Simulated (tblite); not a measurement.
C6H11PSi: geometry relaxation (part 1 of 2)

The run: geometry relaxation of C6H11PSi, SMILES C#CP(C=C)[SiH](C)C. Method and program: GFN2-xTB geometry optimisation, gas phase (tblite 0.8.0).

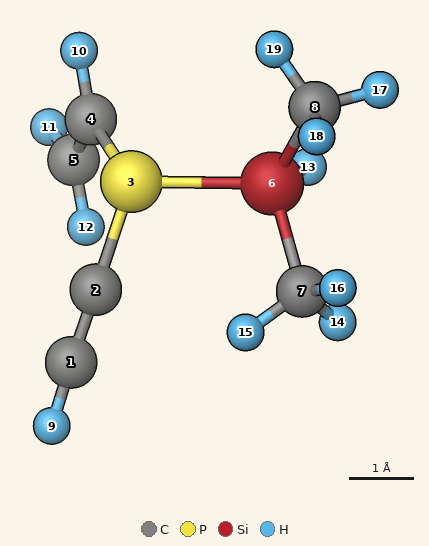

Fig. 1: The input geometry (ball-and-stick view, seen at an oblique angle; atoms are numbered from 1 in the order of the input). Bond lengths as drawn: C–C 1.23 to 1.33 Å, C–H 1.06 to 1.12 Å, C–P 1.81 Å, C–Si 1.85 to 1.87 Å, H–Si 1.46 Å and P–Si 2.23 Å.

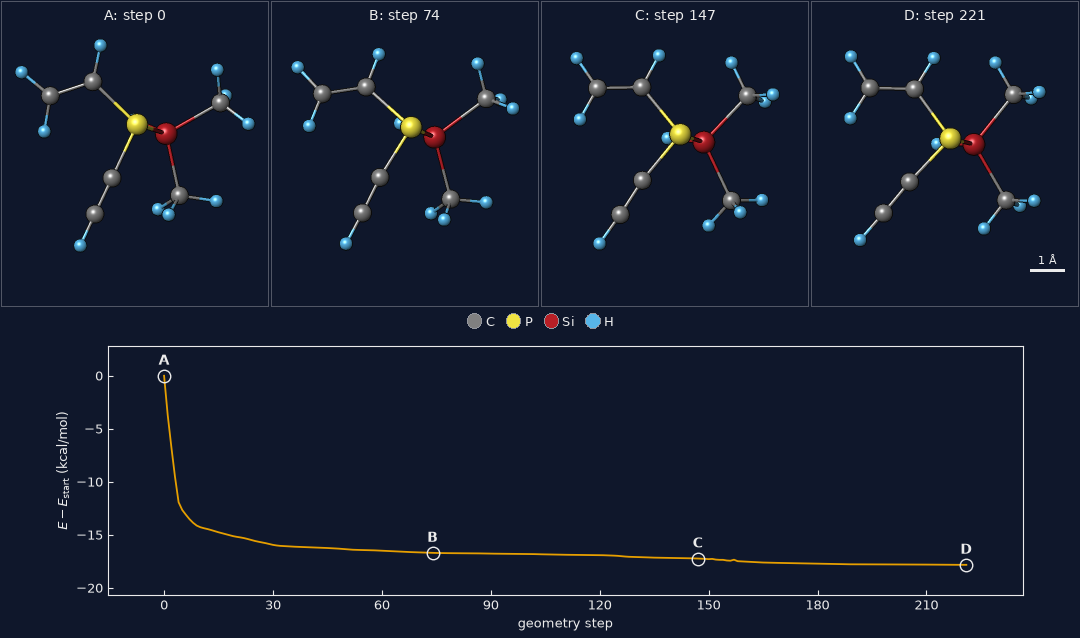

Fig. 2: Frames of the relaxation (ball-and-stick view, seen at a tilt) above the curves, on which the letters mark them (steps are counted from 0).

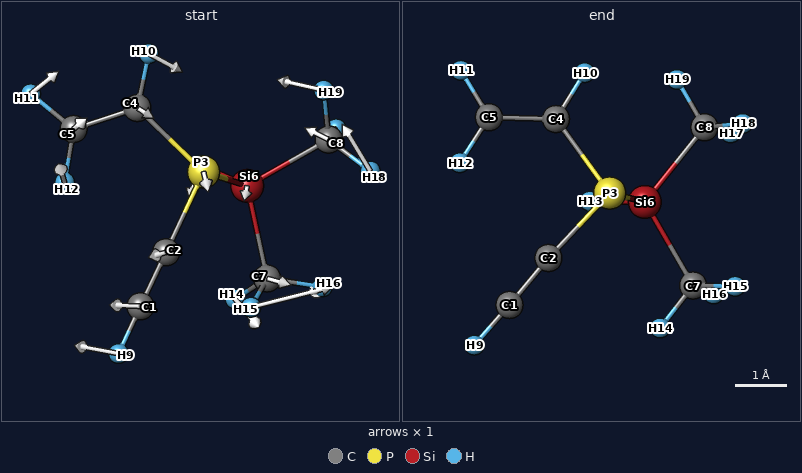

Fig. 3: Before (left) and after (right) the relaxation, at one scale (ball-and-stick view, seen at a tilt). The white arrows give the displacements, at true length. After 221 geometry steps the energy has fallen by 17.8 kcal/mol. Largest force component: 1.9 eV/Å at the start, 0.006 eV/Å at the end. H15 moves most after the best rigid fit: 1.69 Å. By element the largest moves are H 1.69 Å, C 0.86 Å, P 0.48 Å, Si 0.34 Å. Among the contacts that change: C2–P3 1.812 → 1.757 Å, Si6–C8 1.852 → 1.905 Å, P3–Si6 2.228 → 2.263 Å, Si6–C7 1.869 → 1.902 Å. Among the angles that change: C4–P3–Si6 111.9° → 98.1°, C2–P3–Si6 107.4° → 97.4°, P3–C4–H10 122.1° → 112.9°. (Atoms are counted from 1 in the order of the input.)

These pictures come from the run below.

The input
```
{"job": {"kind": "relax", "xc": "GFN2-xTB", "basis": "xTB"}, "charge": 0, "multiplicity": 1}
C      1.946700     2.362000     1.154700
C      1.426500     1.253400     1.115500
P      0.670400    -0.393000     1.065000
C      1.907400    -1.560400     0.440900
C      2.877000    -1.070500    -0.332100
Si    -1.107400    -0.269600    -0.272100
C     -1.663800     1.514100    -0.212400
C     -2.509500    -1.293100     0.372600
H      2.376500     3.329600     1.165700
H      1.885100    -2.633600     0.702100
H      3.661100    -1.704800    -0.751100
H      2.864200    -0.016300    -0.563800
H     -0.782700    -0.663500    -1.642700
H     -1.559300     1.923500    -1.237200
H     -0.983500     2.140500     0.413700
H     -2.694300     1.598300     0.201100
H     -3.160800    -1.561700    -0.493400
H     -3.084200    -0.714100     1.098800
H     -2.079200    -2.231300     0.797400
```

The first line tells a small driver script what to run in tblite; the rest is the geometry in Å.

Run as:
```bash
OMP_NUM_THREADS=1 python <driver script> task.json out
```

The program's output
```
step      E/eV     max force
  0    -613.54773    1.984
  1    -613.70829    3.399
  2    -613.83845    2.018
  3    -613.96016    0.884
  4    -614.06472    0.965
  5    -614.09632    0.597
  6    -614.11576    0.303
  7    -614.13391    0.380
  8    -614.14885    0.366
  9    -614.16036    0.374
 10    -614.16695    0.230
 11    -614.17109    0.169
 12    -614.17453    0.152
 13    -614.17864    0.257
 14    -614.18323    0.268
 15    -614.18759    0.171
 16    -614.19153    0.169
 17    -614.19544    0.187
 18    -614.19954    0.188
 19    -614.20336    0.154
 20    -614.20621    0.143
 21    -614.20855    0.139
 22    -614.21136    0.136
 23    -614.21496    0.182
 24    -614.21907    0.195
 25    -614.22301    0.155
 26    -614.22625    0.118
 27    -614.22900    0.131
 28    -614.23216    0.151
 29    -614.23585    0.131
 30    -614.23912    0.143
 31    -614.24152    0.104
 32    -614.24319    0.082
 33    -614.24414    0.083
 34    -614.24498    0.080
 35    -614.24588    0.082
 36    -614.24662    0.057
 37    -614.24717    0.061
 38    -614.24766    0.052
 39    -614.24811    0.071
 40    -614.24859    0.067
 41    -614.24913    0.059
 42    -614.24979    0.062
 43    -614.25046    0.086
 44    -614.25121    0.095
 45    -614.25193    0.080
 46    -614.25263    0.070
 47    -614.25342    0.074
 48    -614.25443    0.106
 49    -614.25566    0.113
 50    -614.25698    0.092
 51    -614.25814    0.074
 52    -614.25898    0.064
 53    -614.25956    0.062
 54    -614.25996    0.054
 55    -614.26025    0.062
 56    -614.26058    0.056
 57    -614.26112    0.060
 58    -614.26154    0.079
 59    -614.26227    0.080
 60    -614.26305    0.071
 61    -614.26397    0.064
 62    -614.26485    0.078
 63    -614.26555    0.083
 64    -614.26613    0.056
 65    -614.26674    0.068
 66    -614.26743    0.061
 67    -614.26811    0.084
 68    -614.26864    0.081
 69    -614.26908    0.053
 70    -614.26951    0.051
 71    -614.27011    0.058
 72    -614.27070    0.081
 73    -614.27134    0.069
 74    -614.27181    0.042
 75    -614.27218    0.036
 76    -614.27251    0.036
 77    -614.27276    0.034
 78    -614.27290    0.025
 79    -614.27298    0.020
 80    -614.27306    0.025
 81    -614.27318    0.034
 82    -614.27336    0.035
 83    -614.27349    0.025
 84    -614.27357    0.019
 85    -614.27365    0.023
 86    -614.27377    0.031
 87    -614.27400    0.045
 88    -614.27434    0.051
 89    -614.27468    0.044
 90    -614.27491    0.039
 91    -614.27507    0.036
 92    -614.27520    0.032
 93    -614.27533    0.032
 94    -614.27543    0.034
 95    -614.27552    0.031
 96    -614.27566    0.040
 97    -614.27588    0.043
 98    -614.27618    0.043
 99    -614.27643    0.030
100    -614.27657    0.025
101    -614.27670    0.049
102    -614.27686    0.046
103    -614.27740    0.046
104    -614.27767    0.113
105    -614.27800    0.052
106    -614.27831    0.046
107    -614.27872    0.036
108    -614.27904    0.035
109    -614.27936    0.033
110    -614.27951    0.029
111    -614.27964    0.025
112    -614.27980    0.027
113    -614.28000    0.031
114    -614.28019    0.044
115    -614.28033    0.030
116    -614.28043    0.032
117    -614.28053    0.020
118    -614.28064    0.026
119    -614.28079    0.055
120    -614.28102    0.077
121    -614.28142    0.098
122    -614.28194    0.065
123    -614.28252    0.065
124    -614.28313    0.072
125    -614.28398    0.159
126    -614.28556    0.219
127    -614.28675    0.173
128    -614.28781    0.093
129    -614.28820    0.126
130    -614.28858    0.048
131    -614.28895    0.046
132    -614.28951    0.111
133    -614.29017    0.105
134    -614.29083    0.076
135    -614.29127    0.077
136    -614.29161    0.046
137    -614.29191    0.051
138    -614.29222    0.047
139    -614.29245    0.038
140    -614.29265    0.037
141    -614.29285    0.041
142    -614.29308    0.046
143    -614.29337    0.043
144    -614.29368    0.044
145    -614.29397    0.051
146    -614.29433    0.046
147    -614.29487    0.049
148    -614.29553    0.068
149    -614.29634    0.093
150    -614.29734    0.105
151    -614.29647    0.253
152    -614.29927    0.065
153    -614.30026    0.055
154    -614.30028    0.289
155    -614.30290    0.085
156    -614.30385    0.084
157    -614.29970    0.395
158    -614.30580    0.049
159    -614.30661    0.046
160    -614.30738    0.182
161    -614.30843    0.094
162    -614.30895    0.072
163    -614.31018    0.055
164    -614.31081    0.056
165    -614.31127    0.063
166    -614.31172    0.060
167    -614.31211    0.061
168    -614.31243    0.047
169    -614.31269    0.044
170    -614.31300    0.042
171    -614.31343    0.034
172    -614.31383    0.053
173    -614.31423    0.070
174    -614.31454    0.070
175    -614.31470    0.066
176    -614.31500    0.068
177    -614.31525    0.036
178    -614.31566    0.036
179    -614.31589    0.043
180    -614.31630    0.050
181    -614.31665    0.058
182    -614.31697    0.049
183    -614.31728    0.049
184    -614.31758    0.040
185    -614.31794    0.058
186    -614.31809    0.050
187    -614.31827    0.026
188    -614.31838    0.028
189    -614.31850    0.033
190    -614.31859    0.029
191    -614.31868    0.016
192    -614.31875    0.019
193    -614.31881    0.018
194    -614.31886    0.013
195    -614.31890    0.012
196    -614.31893    0.010
197    -614.31897    0.015
198    -614.31901    0.017
199    -614.31905    0.017
200    -614.31907    0.014
201    -614.31909    0.014
202    -614.31911    0.014
203    -614.31913    0.013
204    -614.31916    0.013
205    -614.31920    0.014
206    -614.31926    0.016
207    -614.31935    0.020
208    -614.31947    0.022
209    -614.31959    0.023
210    -614.31972    0.031
211    -614.31987    0.023
212    -614.32003    0.032
213    -614.32021    0.025
214    -614.32037    0.023
215    -614.32044    0.045
216    -614.32049    0.037
217    -614.32057    0.016
218    -614.32060    0.014
219    -614.32065    0.013
220    -614.32067    0.010
221    -614.32068    0.007
```

Trajectory as extended XYZ (Å, eV, eV/Å), 12 of the 222 frames kept, from step=0 to step=221
```
19
Properties=species:S:1:pos:R:3:forces:R:3 step=0 energy=-613.54773
C     1.9467    2.3620    1.1547   -0.8620  -1.7820  -0.1310
C     1.4265    1.2534    1.1155    0.6000   0.6440  -0.7000
P     0.6704   -0.3930    1.0650    0.0610   0.4280   1.9120
C     1.9074   -1.5604    0.4409    0.4190   0.2270  -0.6960
C     2.8770   -1.0705   -0.3321    0.0750  -0.5500  -0.0410
Si   -1.1074   -0.2696   -0.2721    1.1280   0.3650  -0.6130
C    -1.6638    1.5141   -0.2124    0.1400   1.2850   0.1000
C    -2.5095   -1.2931    0.3726   -0.3960  -1.2460  -0.1880
H     2.3765    3.3296    1.1657   -0.1370  -0.2920   0.1210
H     1.8851   -2.6336    0.7021   -0.3310   0.8460  -0.0310
H     3.6611   -1.7048   -0.7511   -0.1940   0.3810   0.2150
H     2.8642   -0.0163   -0.5638    0.2740  -0.1030  -0.1370
H    -0.7827   -0.6635   -1.6427    0.0190  -0.0970  -0.3040
H    -1.5593    1.9235   -1.2372   -0.5690  -0.0130   0.7210
H    -0.9835    2.1405    0.4137   -0.6150  -0.5070  -0.3620
H    -2.6943    1.5983    0.2011    0.8120   0.1990  -0.6450
H    -3.1608   -1.5617   -0.4934    0.3400   0.0950   0.9160
H    -3.0842   -0.7141    1.0988    0.0600  -0.5750  -0.0420
H    -2.0792   -2.2313    0.7974   -0.8260   0.6940  -0.0960
19
Properties=species:S:1:pos:R:3:forces:R:3 step=20 energy=-614.20621
C     1.8768    2.2421    1.1101    0.0330   0.0680  -0.0030
C     1.3317    1.1708    1.0621    0.1020  -0.1000  -0.0060
P     0.6373   -0.4244    1.2965   -0.0480   0.0090   0.0700
C     1.8435   -1.4435    0.4050   -0.0200   0.0150   0.0170
C     2.8520   -1.0259   -0.3455    0.0100  -0.0490   0.0850
Si   -1.0263   -0.2371   -0.2387   -0.0430   0.0270  -0.0160
C    -1.6264    1.5783   -0.2432   -0.0070   0.0330  -0.0020
C    -2.4524   -1.3430    0.3821    0.0350  -0.0350  -0.0220
H     2.3387    3.1852    1.0885   -0.0130   0.0440  -0.0230
H     1.7378   -2.5033    0.6081   -0.1040  -0.0040  -0.0260
H     3.5548   -1.7323   -0.7535    0.0590   0.0060  -0.1040
H     3.0284    0.0138   -0.5584   -0.0360   0.0520   0.0330
H    -0.5960   -0.6435   -1.5959   -0.0370   0.0210   0.0680
H    -1.6015    2.0131   -1.2370    0.0370  -0.0240  -0.0250
H    -1.0065    2.1982    0.3992    0.0120  -0.0210  -0.0250
H    -2.6478    1.6580    0.1154   -0.0240  -0.0430   0.0030
H    -3.1332   -1.5801   -0.4309    0.0200   0.0020   0.0530
H    -3.0258   -0.8379    1.1555    0.0270  -0.0160  -0.0200
H    -2.0948   -2.2792    0.8032   -0.0020   0.0150  -0.0560
19
Properties=species:S:1:pos:R:3:forces:R:3 step=40 energy=-614.24859
C     1.8862    2.2618    1.0587   -0.0060   0.0030   0.0030
C     1.3864    1.1682    1.1070    0.0220   0.0120   0.0030
P     0.6476   -0.4006    1.3894   -0.0620   0.0200  -0.0160
C     1.7424   -1.4464    0.3939   -0.0010   0.0150  -0.0200
C     2.8001   -1.0308   -0.2842    0.0070   0.0030  -0.0400
Si   -0.9975   -0.2036   -0.1710    0.0340  -0.0110   0.0250
C    -1.6190    1.5979   -0.2622   -0.0130   0.0020   0.0010
C    -2.3803   -1.3819    0.3969   -0.0260  -0.0030  -0.0020
H     2.3209    3.2133    0.9612    0.0140   0.0180   0.0030
H     1.4778   -2.4970    0.4164   -0.0200  -0.0010   0.0220
H     3.4216   -1.7076   -0.8462    0.0310  -0.0390   0.0050
H     3.0707    0.0113   -0.3109    0.0460   0.0090   0.0200
H    -0.5195   -0.6130   -1.5072   -0.0090  -0.0050  -0.0120
H    -1.5581    1.9779   -1.2766   -0.0090   0.0030  -0.0080
H    -1.0259    2.2549    0.3663    0.0090  -0.0080   0.0190
H    -2.6533    1.6750    0.0564   -0.0140  -0.0060   0.0040
H    -3.0889   -1.5516   -0.4058   -0.0380  -0.0050  -0.0210
H    -2.9304   -0.9711    1.2382    0.0110   0.0120   0.0240
H    -1.9904   -2.3475    0.7025    0.0250  -0.0170  -0.0100
```

Cost: the GFN2-xTB geometry optimisation behind this (19 atoms in its input) took 3.5 s of wall time on one thread of Arm Neoverse N1, with a peak memory of 0.18 GiB. The host was shared, so the time is rough.
